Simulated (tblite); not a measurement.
**Geometry relaxation of C₄H₁₁BSSi₂**

- system: C₄H₁₁BSSi₂, SMILES CBC1([SiH2]S[SiH3])C=C1
- method: GFN2-xTB geometry optimisation, gas phase (tblite 0.8.0)

It belongs to a series of runs on one base structure; here: C-C bond made double.

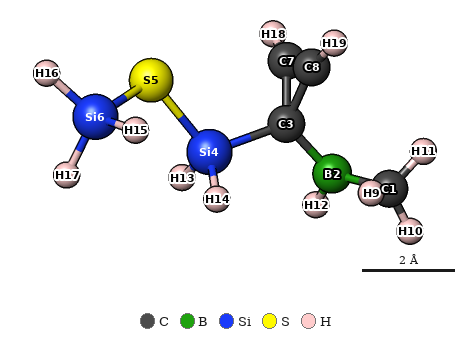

*The input geometry (ball-and-stick view, seen at a tilt; atoms are numbered from 1 in the order of the input).*

Bond lengths as drawn: B–C 1.58 Å, B–H 1.18 Å, C–C 1.34 to 1.51 Å, C–H 1.09 to 1.12 Å, C–Si 1.85 Å, H–Si 1.46 to 1.49 Å and S–Si 2.14 to 2.15 Å.

### Summary

| quantity | value |
| --- | --- |
| outcome | converged |
| total energy | −600.0730 eV |
| hardware | 1 CPU thread, shared host |
| wall time | 1.6 s |
| peak memory | 0.18 GiB |

### Input
```
{"job": {"kind": "relax", "xc": "GFN2-xTB", "basis": "xTB"}, "charge": 0, "multiplicity": 1}
C     -2.988800     0.055900    -1.249400
B     -2.001500    -1.010700    -0.639600
C     -0.866000    -0.483400     0.316200
Si     0.865400    -0.636100    -0.325400
S      2.325800     0.130000     1.055900
Si     3.885800     1.059900    -0.072500
C     -0.981400    -0.641000     1.795100
C     -1.200500     0.594700     1.313400
H     -2.339200     0.905800    -1.595800
H     -3.541800    -0.409600    -2.073900
H     -3.686100     0.471600    -0.497900
H     -1.904900    -2.116400    -1.044600
H      1.116600    -2.080800    -0.516800
H      0.947300     0.084700    -1.596500
H      3.329500     2.288000    -0.699600
H      5.026600     1.337700     0.813000
H      4.366400     0.209500    -1.173600
H     -0.903900    -1.364300     2.607200
H     -1.458800     1.613800     1.592500
```

The first line tells a small driver script what to run in tblite; the rest is the geometry in Å.

Run as:
```bash
OMP_NUM_THREADS=1 python <driver script> task.json out
```

### What the program printed
```
step      E/eV     max force
  0    -599.48917    2.949
  1    -599.67415    2.007
  2    -599.74217    1.430
  3    -599.77632    0.498
  4    -599.80070    0.466
  5    -599.81983    0.519
  6    -599.83724    0.343
  7    -599.84802    0.242
  8    -599.85824    0.244
  9    -599.86584    0.242
 10    -599.87154    0.184
 11    -599.87587    0.142
 12    -599.87919    0.161
 13    -599.88179    0.160
 14    -599.88395    0.141
 15    -599.88613    0.160
 16    -599.88873    0.196
 17    -599.89130    0.191
 18    -599.89326    0.106
 19    -599.89475    0.079
 20    -599.89622    0.124
 21    -599.89796    0.173
 22    -599.89982    0.145
 23    -599.90144    0.113
 24    -599.90287    0.107
 25    -599.90436    0.117
 26    -599.90582    0.111
 27    -599.90697    0.078
 28    -599.90780    0.080
 29    -599.90852    0.100
 30    -599.90927    0.107
 31    -599.90993    0.066
 32    -599.91036    0.042
 33    -599.91063    0.037
 34    -599.91086    0.043
 35    -599.91111    0.038
 36    -599.91134    0.040
 37    -599.91155    0.035
 38    -599.91175    0.042
 39    -599.91202    0.051
 40    -599.91237    0.054
 41    -599.91274    0.049
 42    -599.91308    0.047
 43    -599.91345    0.060
 44    -599.91398    0.087
 45    -599.91474    0.103
 46    -599.91560    0.088
 47    -599.91640    0.070
 48    -599.91732    0.096
 49    -599.91875    0.161
 50    -599.92106    0.229
 51    -599.92413    0.237
 52    -599.92719    0.143
 53    -599.92952    0.102
 54    -599.93124    0.131
 55    -599.93269    0.177
 56    -599.93580    0.192
 57    -599.94182    0.127
 58    -599.94713    0.141
 59    -599.95003    0.146
 60    -599.95284    0.129
 61    -599.95803    0.121
 62    -599.96037    0.128
 63    -599.96452    0.129
 64    -599.96694    0.153
 65    -599.96948    0.142
 66    -599.97300    0.164
 67    -599.97757    0.203
 68    -599.98276    0.196
 69    -599.98717    0.175
 70    -599.99202    0.154
 71    -599.99542    0.133
 72    -599.99891    0.128
 73    -600.00204    0.131
 74    -600.00669    0.141
 75    -600.01084    0.153
 76    -600.01440    0.133
 77    -600.01722    0.161
 78    -600.01994    0.114
 79    -600.02343    0.145
 80    -600.02632    0.163
 81    -600.03019    0.179
 82    -600.03324    0.113
 83    -600.03544    0.108
 84    -600.03751    0.105
 85    -600.03982    0.098
 86    -600.04179    0.093
 87    -600.04296    0.080
 88    -600.04345    0.099
 89    -600.04400    0.055
 90    -600.04443    0.040
 91    -600.04512    0.041
 92    -600.04554    0.052
 93    -600.04619    0.058
 94    -600.04696    0.056
 95    -600.04767    0.045
 96    -600.04813    0.050
 97    -600.04857    0.049
 98    -600.04914    0.058
 99    -600.04978    0.051
100    -600.05029    0.040
101    -600.05060    0.032
102    -600.05082    0.033
103    -600.05104    0.035
104    -600.05132    0.036
105    -600.05163    0.044
106    -600.05194    0.049
107    -600.05226    0.049
108    -600.05257    0.040
109    -600.05287    0.038
110    -600.05310    0.035
111    -600.05320    0.019
112    -600.05328    0.025
113    -600.05336    0.021
114    -600.05346    0.028
115    -600.05363    0.022
116    -600.05377    0.029
117    -600.05402    0.034
118    -600.05430    0.040
119    -600.05460    0.035
120    -600.05484    0.029
121    -600.05503    0.035
122    -600.05523    0.035
123    -600.05548    0.034
124    -600.05575    0.040
125    -600.05603    0.044
126    -600.05628    0.038
127    -600.05650    0.044
128    -600.05669    0.031
129    -600.05688    0.028
130    -600.05708    0.030
131    -600.05734    0.039
132    -600.05771    0.041
133    -600.05815    0.047
134    -600.05859    0.036
135    -600.05898    0.037
136    -600.05933    0.037
137    -600.05968    0.041
138    -600.06007    0.050
139    -600.06058    0.051
140    -600.06121    0.057
141    -600.06197    0.055
142    -600.06252    0.045
143    -600.06289    0.044
144    -600.06319    0.043
145    -600.06372    0.048
146    -600.06437    0.069
147    -600.06511    0.071
148    -600.06577    0.056
149    -600.06629    0.044
150    -600.06663    0.039
151    -600.06686    0.030
152    -600.06706    0.026
153    -600.06730    0.035
154    -600.06755    0.040
155    -600.06778    0.037
156    -600.06794    0.037
157    -600.06807    0.027
158    -600.06818    0.027
159    -600.06827    0.022
160    -600.06835    0.026
161    -600.06844    0.025
162    -600.06853    0.024
163    -600.06862    0.030
164    -600.06873    0.024
165    -600.06886    0.023
166    -600.06902    0.032
167    -600.06920    0.050
168    -600.06942    0.058
169    -600.06968    0.049
170    -600.06996    0.042
171    -600.07027    0.044
172    -600.07062    0.045
173    -600.07097    0.039
174    -600.07132    0.034
175    -600.07162    0.037
176    -600.07188    0.038
177    -600.07208    0.033
178    -600.07228    0.026
179    -600.07246    0.026
180    -600.07263    0.033
181    -600.07274    0.028
182    -600.07281    0.017
183    -600.07285    0.012
184    -600.07288    0.012
185    -600.07292    0.011
186    -600.07296    0.012
187    -600.07299    0.012
188    -600.07301    0.007
```

### Trajectory as extended XYZ (Å, eV, eV/Å), 6 of the 189 frames kept, from step=0 to step=188
```
19
Properties=species:S:1:pos:R:3:forces:R:3 step=0 energy=-599.48917
C    -2.9888    0.0559   -1.2494    0.3890   0.0420   0.0820
B    -2.0015   -1.0107   -0.6396    0.7420   0.0540  -0.1430
C    -0.8660   -0.4834    0.3162   -0.9050  -0.2610  -0.8140
Si    0.8654   -0.6361   -0.3254    0.6120  -0.4270  -0.8750
S     2.3258    0.1300    1.0559    0.0310  -0.0070   0.1880
Si    3.8858    1.0599   -0.0725    0.2750   0.4000  -0.5890
C    -0.9814   -0.6410    1.7951   -0.6770   2.1840   0.6350
C    -1.2005    0.5947    1.3134    0.2920  -1.7470   2.3580
H    -2.3392    0.9058   -1.5958   -0.8890  -0.6970   0.0830
H    -3.5418   -0.4096   -2.0739   -0.0320   0.6860   0.1740
H    -3.6861    0.4716   -0.4979    0.3150  -0.2030  -0.5330
H    -1.9049   -2.1164   -1.0446   -0.2150   0.1720   0.1120
H     1.1166   -2.0808   -0.5168    0.1720   0.3170   0.0230
H     0.9473    0.0847   -1.5965    0.2050   0.0060  -0.0180
H     3.3295    2.2880   -0.6996    0.1540  -0.3500   0.2970
H     5.0266    1.3377    0.8130   -0.4350  -0.0750  -0.0240
H     4.3664    0.2095   -1.1736   -0.1900  -0.0150   0.2160
H    -0.9039   -1.3643    2.6072   -0.1080   0.7140  -0.6840
H    -1.4588    1.6138    1.5925    0.2650  -0.7930  -0.4890
19
Properties=species:S:1:pos:R:3:forces:R:3 step=38 energy=-599.91175
C    -2.9739    0.0340   -1.2496   -0.0090   0.0030   0.0100
B    -1.9139   -0.9845   -0.6884    0.0020   0.0010  -0.0390
C    -0.8539   -0.5181    0.3486   -0.0300  -0.0080  -0.0290
Si    0.8880   -0.6498   -0.3832    0.0000  -0.0080  -0.0020
S     2.2072    0.2133    1.0868    0.0170   0.0150   0.0010
Si    3.7864    1.0356   -0.0954    0.0080   0.0010   0.0040
C    -0.9928   -0.6178    1.8632    0.0170  -0.0040   0.0130
C    -1.0977    0.5770    1.3867    0.0100   0.0180   0.0060
H    -2.4677    0.9170   -1.6409   -0.0220  -0.0060   0.0020
H    -3.6091   -0.3605   -2.0387    0.0050  -0.0050   0.0080
H    -3.6252    0.3980   -0.4552    0.0070   0.0090   0.0220
H    -1.8292   -2.0743   -1.1161   -0.0050  -0.0010  -0.0120
H     1.3473   -2.0155   -0.6237    0.0100  -0.0040  -0.0010
H     1.0149    0.1231   -1.6222    0.0090  -0.0050   0.0110
H     3.2995    2.2559   -0.7282   -0.0030  -0.0060  -0.0150
H     4.8333    1.3030    0.8730    0.0120   0.0010   0.0130
H     4.1799    0.0598   -1.1034    0.0040  -0.0050   0.0060
H    -0.9748   -1.3069    2.6692   -0.0040  -0.0180   0.0080
H    -1.2281    1.6200    1.5253   -0.0290   0.0230  -0.0060
19
Properties=species:S:1:pos:R:3:forces:R:3 step=75 energy=-600.01084
C    -3.2388   -0.0777   -0.9090   -0.0590  -0.1100   0.0890
B    -1.8292   -0.7724   -0.9885   -0.0550   0.0760  -0.0370
C    -0.7836   -0.4489    0.1013    0.0190   0.0120   0.0810
Si    1.0258   -0.5967   -0.4017    0.0320  -0.0570  -0.1010
S     2.1414    0.5451    1.0498    0.0170  -0.0420  -0.0040
Si    3.9595    0.9607    0.0069    0.0110  -0.0060   0.0730
C    -1.1318   -0.6071    1.5957    0.0440   0.0420  -0.0270
C    -1.1225    0.6079    1.1832   -0.0770  -0.0590  -0.0210
H    -3.2315    0.8079   -1.5415    0.0350   0.0530  -0.0650
H    -4.0720   -0.6837   -1.2544    0.0190  -0.0850  -0.0590
H    -3.4691    0.2597    0.0996   -0.0520   0.0410   0.0180
H    -1.5075   -1.4472   -1.8971   -0.0930   0.0550   0.0510
H     1.5244   -1.9734   -0.4177    0.0470   0.0400   0.0470
H     1.2580    0.0028   -1.7199    0.0300   0.0040   0.0590
H     3.6520    1.8879   -1.0738    0.0310   0.0220  -0.0080
H     4.8164    1.5260    1.0359   -0.0300   0.0240  -0.0350
H     4.4974   -0.2830   -0.5253    0.0010  -0.0370  -0.0170
H    -1.2439   -1.3485    2.3464    0.0280  -0.0130  -0.0450
H    -1.2548    1.6497    1.3179    0.0520   0.0390   0.0020
19
Properties=species:S:1:pos:R:3:forces:R:3 step=113 energy=-600.05336
C    -3.3754   -0.1878   -0.7966    0.0200   0.0000  -0.0010
B    -1.8687   -0.5451   -1.0798    0.0030  -0.0020  -0.0020
C    -0.7691   -0.3138   -0.0229   -0.0100  -0.0130   0.0030
Si    1.0480   -0.5667   -0.4748   -0.0060   0.0110   0.0050
S     2.1302    0.5949    0.9947   -0.0080  -0.0040  -0.0080
Si    4.0346    0.9032    0.0830    0.0160  -0.0100  -0.0100
C    -1.1160   -0.5564    1.4657   -0.0120   0.0080   0.0000
C    -1.0420    0.6795    1.1378    0.0030  -0.0080   0.0060
H    -3.7018    0.6045   -1.4709    0.0000  -0.0090   0.0040
H    -4.0274   -1.0351   -1.0028   -0.0120  -0.0100  -0.0040
H    -3.5683    0.1451    0.2207   -0.0160   0.0070   0.0060
H    -1.5665   -0.9873   -2.1247    0.0070   0.0040  -0.0050
H     1.5043   -1.9514   -0.3404    0.0040   0.0030  -0.0110
H     1.4011   -0.0595   -1.7989   -0.0020   0.0170   0.0060
H     3.8490    1.6864   -1.1332    0.0030  -0.0070  -0.0010
H     4.7752    1.6300    1.0986    0.0040  -0.0120  -0.0020
H     4.6166   -0.3959   -0.2338    0.0040   0.0160   0.0100
H    -1.2643   -1.3541    2.1474    0.0020   0.0040   0.0090
H    -1.0694    1.7189    1.3387   -0.0010   0.0070  -0.0080
19
Properties=species:S:1:pos:R:3:forces:R:3 step=150 energy=-600.06663
C    -3.4207   -0.3987   -0.7359    0.0140   0.0050  -0.0300
B    -1.8881   -0.4834   -1.0847   -0.0130  -0.0090  -0.0080
C    -0.7897   -0.1577   -0.0511   -0.0120  -0.0030  -0.0170
Si    1.0166   -0.2935   -0.5862    0.0020  -0.0070  -0.0350
S     2.1713    0.5867    1.0120    0.0070  -0.0050   0.0080
Si    4.1333    0.6802    0.1735   -0.0190   0.0170  -0.0120
C    -1.0887   -0.3963    1.4493    0.0090   0.0040  -0.0030
C    -1.1051    0.8353    1.0983   -0.0020  -0.0190  -0.0070
H    -3.9327    0.2793   -1.4193    0.0070  -0.0080   0.0240
H    -3.8924   -1.3702   -0.8832   -0.0090   0.0050   0.0140
H    -3.6330   -0.0745    0.2803   -0.0100   0.0010   0.0010
H    -1.5659   -0.8143   -2.1655    0.0080   0.0050   0.0210
H     1.4812   -1.6737   -0.7545   -0.0140   0.0330   0.0110
H     1.3109    0.4663   -1.8027   -0.0060  -0.0070   0.0260
H     4.0240    1.2898   -1.1469    0.0330  -0.0190   0.0070
H     4.8629    1.5142    1.1104    0.0090   0.0040   0.0200
H     4.6829   -0.6674    0.0837   -0.0220   0.0100  -0.0130
H    -1.1680   -1.1872    2.1500    0.0060   0.0050   0.0040
H    -1.2086    1.8742    1.2803    0.0130  -0.0110  -0.0140
19
Properties=species:S:1:pos:R:3:forces:R:3 step=188 energy=-600.07301
C    -3.4342   -0.4583   -0.6917    0.0040  -0.0010   0.0030
B    -1.9101   -0.5470   -1.0743   -0.0020   0.0030  -0.0010
C    -0.7948   -0.1345   -0.0920    0.0000   0.0040  -0.0040
Si    1.0002   -0.1704   -0.6779    0.0040   0.0010   0.0030
S     2.1331    0.6940    0.9463    0.0050  -0.0010  -0.0050
Si    4.1450    0.6120    0.2376   -0.0020  -0.0060   0.0020
C    -1.0221   -0.3426    1.4259   -0.0020  -0.0020   0.0040
C    -1.1279    0.8732    1.0385   -0.0020   0.0020  -0.0040
H    -3.9524    0.2201   -1.3695   -0.0020  -0.0040  -0.0020
H    -3.9230   -1.4242   -0.8152    0.0010   0.0000  -0.0020
H    -3.6218   -0.1171    0.3242    0.0000  -0.0020   0.0020
H    -1.6045   -0.9283   -2.1423   -0.0010   0.0000  -0.0020
H     1.5173   -1.5201   -0.9070    0.0020  -0.0030   0.0030
H     1.2447    0.6522   -1.8627    0.0000   0.0020   0.0050
H     4.2111    1.2508   -1.0707   -0.0020   0.0040   0.0000
H     4.8844    1.3378    1.2547    0.0020  -0.0020   0.0010
H     4.5509   -0.7849    0.1403   -0.0050   0.0020  -0.0040
H    -1.0226   -1.1134    2.1529   -0.0010   0.0020   0.0020
H    -1.2831    1.9099    1.1908    0.0010   0.0020   0.0000
```

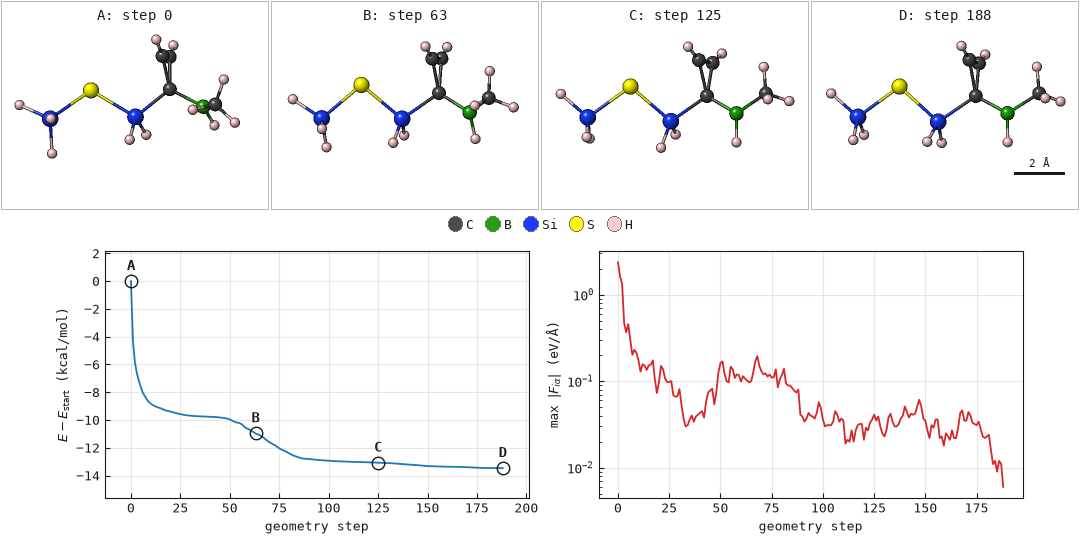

*Frames of the relaxation (ball-and-stick view, seen at a tilt) above the curves, on which the letters mark them (steps are counted from 0).*

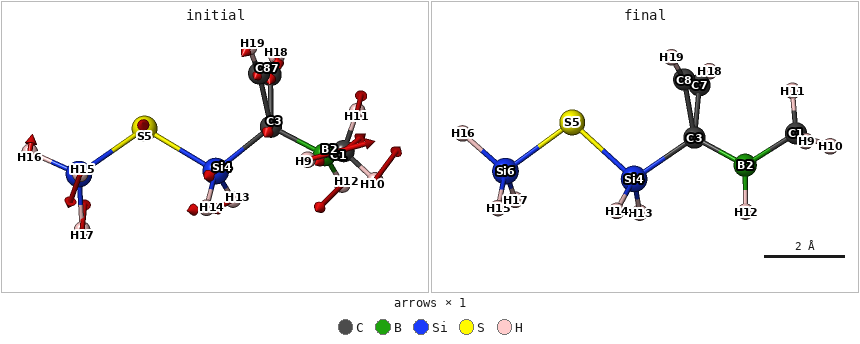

*Before (left) and after (right) the relaxation, at one scale (ball-and-stick view, seen at a tilt). The red arrows give the displacements, at true length.*

After 188 geometry steps the energy has fallen by 13.5 kcal/mol. The largest force component goes from 2.4 to 0.006 eV/Å. The atom that moves furthest after the best rigid fit is H9 (1.79 Å). By element the largest moves are H 1.79 Å, C 0.90 Å, B 0.65 Å, Si 0.64 Å, S 0.60 Å. Among the contacts that change: C7–C8 1.344 → 1.280 Å, C3–C7 1.492 → 1.549 Å, C3–C8 1.506 → 1.551 Å, C3–Si4 1.853 → 1.889 Å. Among the angles that change: C3–C8–H19 153.3° → 140.6°, C7–C8–H19 143.9° → 153.9°, C3–Si4–S5 112.5° → 104.9°. (Atoms are counted from 1 in the order of the input.)

Hardware: one thread of Arm Neoverse V2. The machine was shared with other jobs.
